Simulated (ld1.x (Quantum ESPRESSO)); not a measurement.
# Antimony: generating and testing an ultrasoft potential

Aim: build the potential from the settings below, then test how well it stands in for the atom: other configurations, scattering, ghost states and the plane-wave cutoff that it needs.

Program: ld1.x (Quantum ESPRESSO) 7.5. Reference atom: PBE, scalar-relativistic, spherical and spin-unpolarised. All values are calculated.

### Step 1. The design

Typed settings, in words:

```json
{
 "element": "antimony (Sb, Z = 51)",
 "type": "ultrasoft",
 "frozen core": "[Ar] 3d10",
 "valence charge": "23",
 "reference configuration": "4s2 4p6 4d10 5s2 5p3",
 "partial waves": "4s (bound): rcut 1.00, rcutus 1.10 bohr; 5s (bound): rcut 1.00, rcutus 1.10 bohr; 4p (bound): rcut 1.20, rcutus 1.30 bohr; 5p (bound): rcut 1.20, rcutus 1.30 bohr; 4d (bound): rcut 0.85, rcutus 1.05 bohr; 4d channel at -0.35 Ry: rcut 0.85, rcutus 1.05 bohr",
 "local potential": "all-electron potential smoothed inside 0.80 bohr (lloc = -1)",
 "core correction": "not asked for",
 "augmentation charge": "PSQ, inside the norm-conserving radii"
}
```

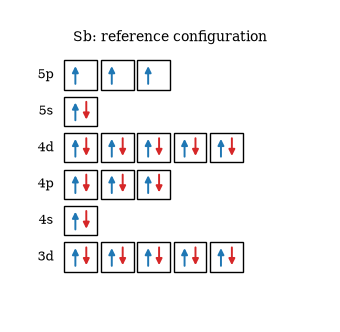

The outer shells as boxes. The arrows follow Hund's rule for the drawing; the calculation itself is spin-unpolarised.

An earlier all-electron run gives the scale for the radii.

All-electron outer shells of the reference configuration (PBE, scalar-relativistic, ld1.x):

```csv
shell,level (eV),outermost node (bohr),outermost maximum (bohr)
3p,-750.40,0.13,0.29
3d,-515.87,–,0.24
4s,-148.83,0.39,0.73
4p,-101.79,0.39,0.76
4d,-33.51,0.38,0.84
5s,-12.83,0.95,1.90
5p,-4.83,1.04,2.35
```

### Step 2. Generating the potential

File Sb.in:

```
 &input
   title='Sb', zed=51., rel=1, dft='PBE', iswitch=3,
   config='[Kr] 4d10 5s2 5p3',
   nld=3, rlderiv=1.40, eminld=-13.0, emaxld=5.0, deld=0.04
 /
 &inputp
   pseudotype=3, tm=.true., lloc=-1, rcloc=0.80,
   nlcc=.false.,
   which_augfun='PSQ', rmatch_augfun_nc=.true.,
   file_pseudopw='Sb.UPF', file_wfcaegen='ae.wfc', file_wfcncgen='nc.wfc', file_beta='beta', file_chi='chi', file_wfcusgen='us.wfc'
 /
6
4S  1  0   2.00   0.00  1.00  1.10  0.0
5S  2  0   2.00   0.00  1.00  1.10  0.0
4P  2  1   6.00   0.00  1.20  1.30  0.0
5P  3  1   3.00   0.00  1.20  1.30  0.0
4D  3  2  10.00   0.00  0.85  1.05  0.0
4D  3  2   0.00  -0.35  0.85  1.05  0.0
 &test
   configts(1)='4s2 4p6 4d10 5s2 5p3'
 /
```

Started as:

```console
ld1.x < Sb.in > Sb.out
```

What the program wrote to Sb.out (without the banner and most projector matrices):

```text
     Program LD1 v.7.5
     --------------------------- All-electron run ----------------------------

     Sb
     scalar relativistic calculation

     atomic number is 51.00
     dft =PBE   lsd =0 sic =0 latt =0  beta=0.20 tr2=1.0E-14
     Exchange-correlation= PBE
                           (   1   4   3   4   0   0   0)
     mesh =1243 r(mesh) =  98.80758 a.u. xmin = -7.00 dx = 0.01250
     1 Ry =  13.60569312 eV, c = 137.03599908

     n l     nl                  e(Ry)          e(Ha)          e(eV)
     1 0     1S 1( 2.00)     -2227.4355     -1113.7177    -30305.8032
     2 0     2S 1( 2.00)      -338.9497      -169.4749     -4611.6462
     2 1     2P 1( 6.00)      -304.2841      -152.1420     -4139.9956
     3 0     3S 1( 2.00)       -66.4523       -33.2262      -904.1302
     3 1     3P 1( 6.00)       -55.1533       -27.5766      -750.3986
     4 0     4S 1( 2.00)       -10.9391        -5.4696      -148.8341
     4 1     4P 1( 6.00)        -7.4812        -3.7406      -101.7871
     3 2     3D 1(10.00)       -37.9157       -18.9579      -515.8696
     4 2     4D 1(10.00)        -2.4628        -1.2314       -33.5079
     5 0     5S 1( 2.00)        -0.9430        -0.4715       -12.8305
     5 1     5P 1( 3.00)        -0.3548        -0.1774        -4.8278

     final scf error:  9.1E-15 reached in  25 iterations

     Etot =  -12962.908074 Ry,   -6481.454037 Ha, -176369.349231 eV

     Ekin =   13558.029934 Ry,    6779.014967 Ha,  184466.394641 eV
     Encl =  -31351.634012 Ry,  -15675.817006 Ha, -426560.711266 eV
     Eh   =    5170.905808 Ry,    2585.452904 Ha,   70353.757594 eV
     Exc  =    -340.209805 Ry,    -170.104902 Ha,   -4628.790199 eV

     normalization and overlap integrals

     s(1S/1S) =  1.000000  <r> =   0.0284  <r2> =    0.0011  r(max) =   0.0184
     s(2S/2S) =  1.000000  <r> =   0.1226  <r2> =    0.0177  r(max) =   0.1034
     s(2P/2P) =  1.000000  <r> =   0.1071  <r2> =    0.0140  r(max) =   0.0826
     s(3S/3S) =  1.000000  <r> =   0.3305  <r2> =    0.1249  r(max) =   0.2991
     s(3P/3P) =  1.000000  <r> =   0.3288  <r2> =    0.1254  r(max) =   0.2918
     s(4S/4S) =  1.000000  <r> =   0.7908  <r2> =    0.7072  r(max) =   0.7266
     s(4P/4P) =  1.000000  <r> =   0.8523  <r2> =    0.8293  r(max) =   0.7639
     s(3D/3D) =  1.000000  <r> =   0.3054  <r2> =    0.1106  r(max) =   0.2449
     s(4D/4D) =  1.000000  <r> =   1.0302  <r2> =    1.2548  r(max) =   0.8442
     s(5S/5S) =  1.000000  <r> =   2.2266  <r2> =    5.6485  r(max) =   1.9025
     s(5P/5P) =  1.000000  <r> =   2.9196  <r2> =    9.9411  r(max) =   2.3530

     ------------------------ End of All-electron run ------------------------

     --------------------- Generating US pseudopotential ---------------------

      Generating local potential from pseudized AE potential:
      Matching radius rcloc =   0.8000

      Local pseudo, rcloc= 0.793 Estimated cut-off energy=    39.18 Ry
      Wfc-us  4S rcutus= 1.098  Estimated cut-off energy=    43.99 Ry
      Wfc-us  5S rcutus= 1.098  Estimated cut-off energy=    83.35 Ry
      Wfc-us  4P rcutus= 1.308  Estimated cut-off energy=    49.88 Ry
      Wfc-us  5P rcutus= 1.308  Estimated cut-off energy=    91.63 Ry
      Wfc-us  4D rcutus= 1.044  Estimated cut-off energy=   104.73 Ry
      Wfc-us  4D rcutus= 1.044  Estimated cut-off energy=   110.93 Ry

     Q pseudized with Bessel functions
     Expected ecutrho=     545.8083 due to l1=  2   l2=  2

     ------------------- End of pseudopotential generation -------------------

     [... the all-electron block is printed once more ...]


     Computing logarithmic derivative in   1.40066
     Computing logarithmic derivative in   1.40066
     Computing the partial wave expansion
     R is outside the sphere for l=    0 j= 0.00
     R is outside the sphere for l=    0 j= 0.00
     R is outside the sphere for l=    1 j= 0.00
     R is outside the sphere for l=    1 j= 0.00
     R is outside the sphere for l=    2 j= 0.00
     R is outside the sphere for l=    2 j= 0.00

     ---------------------- Testing the pseudopotential ----------------------

     Sb
     scalar relativistic calculation

     atomic number is 51.00   valence charge is 23.00
     dft =PBE   lsd =0 sic =0 latt =0  beta=0.20 tr2=1.0E-14
     mesh =1243 r(mesh) =  98.80758 xmin = -7.00 dx = 0.01250

     n l     nl             e AE (Ry)        e PS (Ry)    De AE-PS (Ry)
     1 0     4S   1( 2.00)      -10.93910      -10.93806       -0.00104
     2 1     4P   1( 6.00)       -7.48121       -7.47922       -0.00199
     3 2     4D   1(10.00)       -2.46278       -2.46030       -0.00249
     2 0     5S   1( 2.00)       -0.94302       -0.94219       -0.00084
     3 1     5P   1( 3.00)       -0.35484       -0.35509        0.00025

     eps = 9.7E-15  iter = 31

     Etot =  -12962.908074 Ry,   -6481.454037 Ha, -176369.349231 eV
     Etotps =  -479.937714 Ry,    -239.968857 Ha,   -6529.885254 eV

     Ekin =     197.433817 Ry,      98.716908 Ha,    2686.223923 eV
     Encl =   -1101.321912 Ry,    -550.660956 Ha,  -14984.247965 eV
     Ehrt =     397.209437 Ry,     198.604718 Ha,    5404.309700 eV
     Ecxc =     -38.022729 Ry,     -19.011365 Ha,    -517.325587 eV
     Epseu=      64.763674 Ry,      32.381837 Ha,     881.154675 eV

     ---------------------- End of pseudopotential test ----------------------
```

Run time: 11 s. Hardware: 1 thread, shared host. This counts the later configuration tests of the new file too.

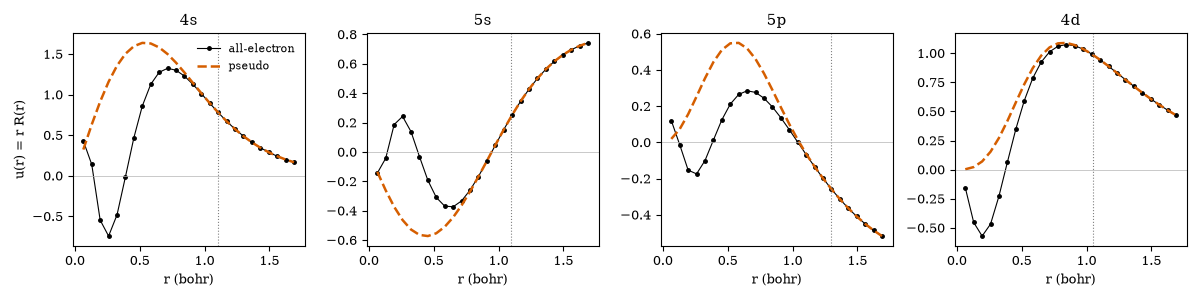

All-electron and pseudo partial waves (4s, 5s, 5p, 4d), with the matching radii dotted. The curves join 26 sampled radii, too few to resolve the innermost nodes.

### Step 3. Testing the new file in other configurations

File Sb.test.in:

```
 &input
   title='Sb', zed=51., rel=1, dft='PBE', iswitch=2,
   config='[Kr] 4d10 5s2 5p3'
 /
 &test
   file_pseudo='Sb.UPF', nconf=8,
   configts(1)='4s2 4p6 4d10 5s2 5p3',
   configts(2)='4s2 4p6 4d10 5s2 5p2',
   configts(3)='4s2 4p6 4d10 5s2 5p1',
   configts(4)='4s2 4p6 4d10 5s2 5p0',
   configts(5)='4s1 4p6 4d10 5s2 5p3',
   configts(6)='4s2 4p6 4d10 5s1 5p4',
   configts(7)='4s2 4p6 4d10 5s2 5p2.5',
   configts(8)='4s2 4p6 4d9 5s2 5p3'
 /
```

Started as:

```console
ld1.x < Sb.test.in > Sb.test.out
```

Sb.test.out, the pseudopotential blocks, each with the warnings that came before it:

```text
     ---------------------- Testing the pseudopotential ----------------------

     Sb
     scalar relativistic calculation

     atomic number is 51.00   valence charge is 23.00
     dft =PBE   lsd =0 sic =0 latt =0  beta=0.20 tr2=1.0E-14
     mesh =1243 r(mesh) =  98.80758 xmin = -7.00 dx = 0.01250

     n l     nl             e AE (Ry)        e PS (Ry)    De AE-PS (Ry)
     1 0     4S   1( 2.00)      -10.93910      -10.93806       -0.00104
     2 1     4P   1( 6.00)       -7.48121       -7.47922       -0.00199
     3 2     4D   1(10.00)       -2.46278       -2.46030       -0.00249
     2 0     5S   1( 2.00)       -0.94302       -0.94219       -0.00084
     3 1     5P   1( 3.00)       -0.35484       -0.35509        0.00025

     eps = 9.0E-15  iter = 31

     Etot =  -12962.908074 Ry,   -6481.454037 Ha, -176369.349231 eV
     Etotps =  -479.937714 Ry,    -239.968857 Ha,   -6529.885254 eV

     Ekin =     197.433817 Ry,      98.716908 Ha,    2686.223922 eV
     Encl =   -1101.321912 Ry,    -550.660956 Ha,  -14984.247965 eV
     Ehrt =     397.209437 Ry,     198.604718 Ha,    5404.309700 eV
     Ecxc =     -38.022729 Ry,     -19.011365 Ha,    -517.325587 eV
     Epseu=      64.763674 Ry,      32.381837 Ha,     881.154676 eV

     ---------------------- End of pseudopotential test ----------------------

     ---------------------- Testing the pseudopotential ----------------------

     Sb
     [...]
     n l     nl             e AE (Ry)        e PS (Ry)    De AE-PS (Ry)
     1 0     4S   1( 2.00)      -11.56579      -11.56494       -0.00086
     2 1     4P   1( 6.00)       -8.10774       -8.11042        0.00268
     3 2     4D   1(10.00)       -3.08747       -3.09360        0.00613  !
     2 0     5S   1( 2.00)       -1.51689       -1.51800        0.00110
     3 1     5P   1( 2.00)       -0.88146       -0.87937       -0.00209

     eps = 9.7E-15  iter = 59

     Etot =  -12962.296789 Ry,   -6481.148394 Ha, -176361.032276 eV
     Etotps =  -479.326978 Ry,    -239.663489 Ha,   -6521.575773 eV
     dEtot_ae =       0.611285 Ry
     dEtot_ps =       0.610736 Ry,   Delta E=       0.000549 Ry

     [...]
     ---------------------- End of pseudopotential test ----------------------

     ---------------------- Testing the pseudopotential ----------------------

     Sb
     [...]
     n l     nl             e AE (Ry)        e PS (Ry)    De AE-PS (Ry)
     1 0     4S   1( 2.00)      -12.29454      -12.28737       -0.00717  !
     2 1     4P   1( 6.00)       -8.83594       -8.83458       -0.00136
     3 2     4D   1(10.00)       -3.81151       -3.81774        0.00623  !
     2 0     5S   1( 2.00)       -2.16204       -2.16180       -0.00024
     3 1     5P   1( 1.00)       -1.47592       -1.47092       -0.00501  !

     eps = 7.1E-15  iter = 22

     Etot =  -12961.123165 Ry,   -6480.561582 Ha, -176345.064312 eV
     Etotps =  -478.156609 Ry,    -239.078304 Ha,   -6505.652086 eV
     dEtot_ae =       1.784909 Ry
     dEtot_ps =       1.781105 Ry,   Delta E=       0.003804 Ry

     [...]
     ---------------------- End of pseudopotential test ----------------------

     ---------------------- Testing the pseudopotential ----------------------

     Sb
     [...]
     n l     nl             e AE (Ry)        e PS (Ry)    De AE-PS (Ry)
     1 0     4S   1( 2.00)      -13.10508      -13.08752       -0.01756  !
     2 1     4P   1( 6.00)       -9.64541       -9.63514       -0.01027  !
     3 2     4D   1(10.00)       -4.61393       -4.61622        0.00229
     2 0     5S   1( 2.00)       -2.85948       -2.85686       -0.00261
     3 1     5P   1( 0.00)       -2.12122       -2.11403       -0.00719  !

     eps = 3.9E-15  iter = 16

     Etot =  -12959.328843 Ry,   -6479.664422 Ha, -176320.651321 eV
     Etotps =  -476.368038 Ry,    -238.184019 Ha,   -6481.317336 eV
     dEtot_ae =       3.579230 Ry
     dEtot_ps =       3.569676 Ry,   Delta E=       0.009554 Ry

     [...]
     ---------------------- End of pseudopotential test ----------------------

     Warning: convergence not achieved
     ---------------------- Testing the pseudopotential ----------------------

     Sb
     [...]
     n l     nl             e AE (Ry)        e PS (Ry)    De AE-PS (Ry)
     1 0     4S   1( 1.00)      -12.24293      -12.26734        0.02441  !
     2 1     4P   1( 6.00)       -8.74984       -8.76988        0.02004  !
     3 2     4D   1(10.00)       -3.64148       -3.64491        0.00343
     2 0     5S   1( 2.00)       -1.69163       -1.69352        0.00189
     3 1     5P   1( 3.00)       -0.99607       -0.99529       -0.00078

     eps = 1.9E-03  iter =201

     Etot =  -12951.335533 Ry,   -6475.667767 Ha, -176211.896801 eV
     Etotps =  -468.350845 Ry,    -234.175422 Ha,   -6372.237864 eV
     dEtot_ae =      11.572540 Ry
     dEtot_ps =      11.586869 Ry,   Delta E=      -0.014329 Ry

     [...]
     ---------------------- End of pseudopotential test ----------------------

     Warning: convergence not achieved
     ---------------------- Testing the pseudopotential ----------------------

     Sb
     [...]
     n l     nl             e AE (Ry)        e PS (Ry)    De AE-PS (Ry)
     1 0     4S   1( 2.00)      -11.04695      -11.04955        0.00260
     2 1     4P   1( 6.00)       -7.58843       -7.58458       -0.00385
     3 2     4D   1(10.00)       -2.56549       -2.55506       -0.01043  !
     2 0     5S   1( 1.00)       -1.00144       -0.99684       -0.00460
     3 1     5P   1( 4.00)       -0.39734       -0.39828        0.00093

     eps = 8.8E+03  iter =201

     Etot =  -12962.311861 Ry,   -6481.155930 Ha, -176361.237343 eV
     Etotps =  -479.353542 Ry,    -239.676771 Ha,   -6521.937195 eV
     dEtot_ae =       0.596213 Ry
     dEtot_ps =       0.584172 Ry,   Delta E=       0.012041 Ry

     [...]
     ---------------------- End of pseudopotential test ----------------------

     ---------------------- Testing the pseudopotential ----------------------

     Sb
     [...]
     n l     nl             e AE (Ry)        e PS (Ry)    De AE-PS (Ry)
     1 0     4S   1( 2.00)      -11.23781      -11.23772       -0.00010
     2 1     4P   1( 6.00)       -7.77988       -7.78124        0.00136
     3 2     4D   1(10.00)       -2.76079       -2.76345        0.00266
     2 0     5S   1( 2.00)       -1.21927       -1.21993        0.00065
     3 1     5P   1( 2.50)       -0.60809       -0.60746       -0.00063

     eps = 6.7E-15  iter = 41

     Etot =  -12962.668324 Ry,   -6481.334162 Ha, -176366.087274 eV
     Etotps =  -479.697945 Ry,    -239.848972 Ha,   -6526.623029 eV
     dEtot_ae =       0.239749 Ry
     dEtot_ps =       0.239769 Ry,   Delta E=      -0.000020 Ry

     [...]
     ---------------------- End of pseudopotential test ----------------------
```

3 tests gave no usable energy difference (4s1 4p6 4d10 5s2 5p3; 4s2 4p6 4d10 5s1 5p4; 4s2 4p6 4d9 5s2 5p3); the test run stopped with "negative rho".

Excitation and ionisation energies from 4s2 4p6 4d10 5s2 5p3, with the error of the potential.

```tsv
valence configuration	charge	ΔE all-electron (eV)	error AE − PS (meV)
4s2 4p6 4d10 5s2 5p2	+1	8.317	+7.5
4s2 4p6 4d10 5s2 5p1	+2	24.285	+52
4s2 4p6 4d10 5s2 5p0	+3	48.698	+130
4s2 4p6 4d10 5s2 5p2.5	+0.5	3.262	-0.3
```

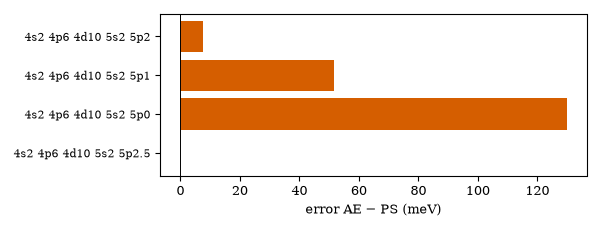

Error of the potential in each test configuration.

### Step 4. Logarithmic derivatives

Taken from the files of the generation run. The phase is arctan(r·u′/u) with u = r·R, unwrapped, with energies in Ry. A pole is an energy at which the radial function vanishes at the test radius. The pseudo phase is shifted by a multiple of π to meet the all-electron one at the reference energy. Levels narrower than the energy grid can be missing from the poles. Left out: p, where the overlap operator is not positive , so their phases aren't trusted. The last column is the largest difference on the grid between −1 and +1 Ry.

| channel | radius (bohr) | reference (Ry) | poles AE | poles PS | window around the reference with phases within 0.05 rad (Ry) | largest difference near zero (rad) |
| --- | --- | --- | --- | --- | --- | --- |
| s | 1.40 | -0.94 | -10.08 | -10.08, -3.14 | above -3.1 | 0.001 |
| d | 1.40 | -2.46 | -0.16 | -0.16 | the whole range | 0.000 |

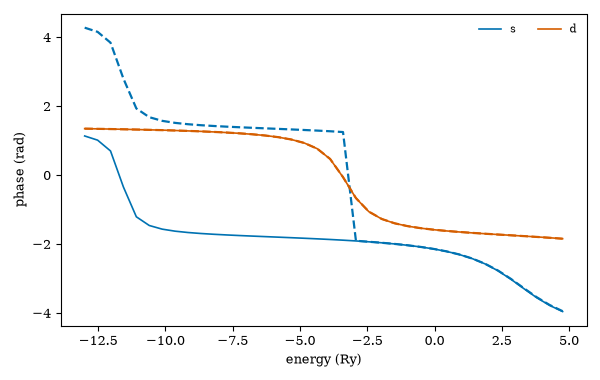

All-electron (solid) and pseudo (dashed) phases against energy.

### Step 5. Cutoff and ghost test in a Bessel basis

A separate test, outside the generator: the pseudo-atom's Hamiltonian at the reference potential is diagonalised in spherical Bessel functions j_l(qr) that vanish at 20 bohr, with q² up to the cutoff.

No cutoffs are read. The overlap operator is not positive in p (lowest eigenvalue -0.069), so the test is not defined there. Ghost test: ghost state, bound below the all-electron valence or empty levels of the same l: s at -44.3 eV (p not tested).

### Step 6. Results

| quantity | value |
| --- | --- |
| cutoffs | not determined |
| bound ghosts | s at -44.26 eV |
| largest miss of a reference level | 34 meV (4d) |
| largest test error (AE − PS) | +130 meV, for 4s2 4p6 4d10 5s2 5p0 (3 tests unsolved) |
| largest phase difference near zero energy, channels read | 0.001 rad |
| lowest eigenvalue of the overlap (Bessel basis) | -0.069 (p) |
| density cutoff estimated by the generator | 546 Ry |

What this shows: A bound ghost (s) makes it unfit for use: electrons can fall into a state that the atom doesn't have. The overlap operator is not positive definite in p, so a plane-wave run would break down once the basis is large enough. Already in the reference configuration the 4d level is off by 34 meV. By total energies transferability is fair for so large an energy: the largest error is 130 meV on 48.7 eV, for 4s2 4p6 4d10 5s2 5p0. That test lies far up in energy; among those under 40 eV, nearer to bonding, the largest error is 52 meV. The test run broke off, so later configurations gave nothing; the verdict rests on few tests. No cutoffs are read. Near zero energy the phases of the channels with partial waves that could be evaluated agree within 0.001 rad. The pseudo curves have a pole with no partner nearby in the atom's: s at -3.14 Ry. All of this concerns the isolated atom, not yet a solid.
